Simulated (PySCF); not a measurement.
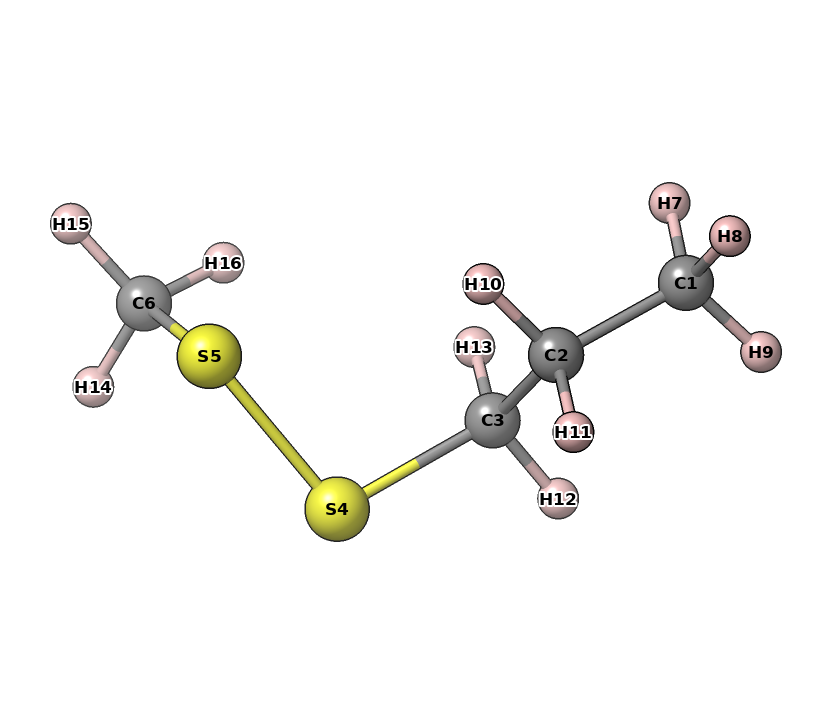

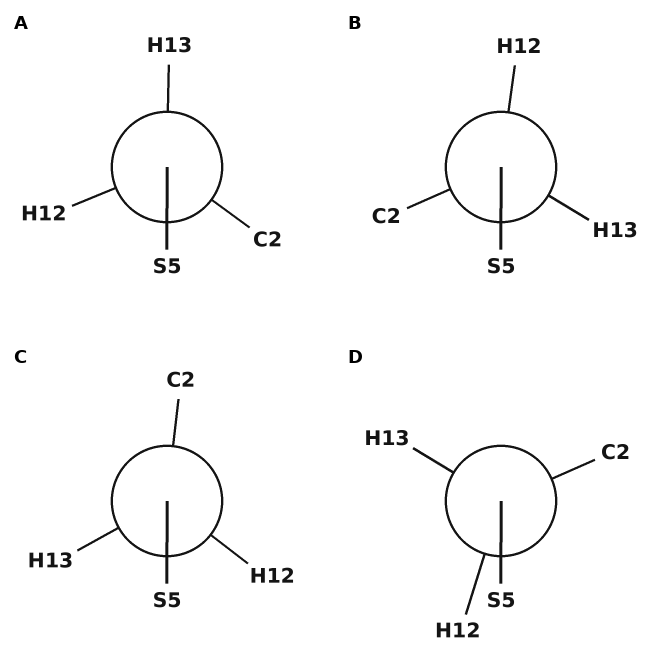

Distant atoms are faded towards the background colour. Bonds that would overlap in a projection are set slightly apart. The computed structure is the end point of a PBE0-D3(BJ)/def2-SVP optimisation. No frequency run is at hand to confirm it as a minimum.

**Which Newman projection shows the view along S4–C3, with S4 in front?**

B. The torsion angle S5–S4–C3–C2 is 66°, synclinal (gauche).

The PBE0-D3(BJ)/def2-SVP geometry optimisation behind this (16 atoms in its input) took 27 s of wall time on one thread of Arm Neoverse V2, with a peak memory of 0.54 GiB. The host was shared with other jobs.
